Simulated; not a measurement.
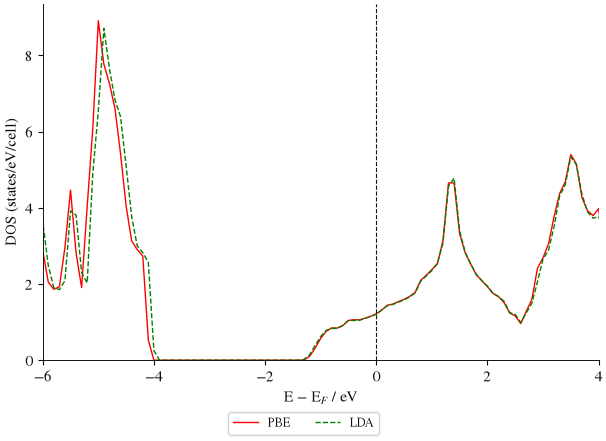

Total densities of states of BaTaO₃, space group Pm-3m, 5 atoms in the cell, by two methods on the same cell. Each is counted from its own Fermi level.

### What changes from one method to the other?

PBE gives a metal with about 1.2 states per eV and cell at the Fermi level and LDA gives a metal with about 1.2 states per eV and cell at the Fermi level.

Settings. PBE: DFT PBE, scalar-relativistic, plane waves, PAW, no spin polarisation, 10×10×10 k mesh, 420 eV cutoff, Gaussian smearing of 0.1 eV. LDA: DFT LDA, scalar-relativistic, plane waves, PAW, no spin polarisation, 10×10×10 k mesh, 420 eV cutoff, Gaussian smearing of 0.1 eV.

The structure is an invented one, so it need not be a known or stable phase. The electron count is odd and the run has no spin polarisation, so a magnetic state may lie lower. Spin-orbit coupling is left out, which matters for Ta.

Wall time of the runs with 5 atoms in the input: PBE single point, 38 s; LDA single point, 46 s. They ran on one thread of Intel Xeon 6975P-C (Granite Rapids). The times give a sense of scale, and aren't a controlled comparison. The hosts were shared, and the program was a development build.
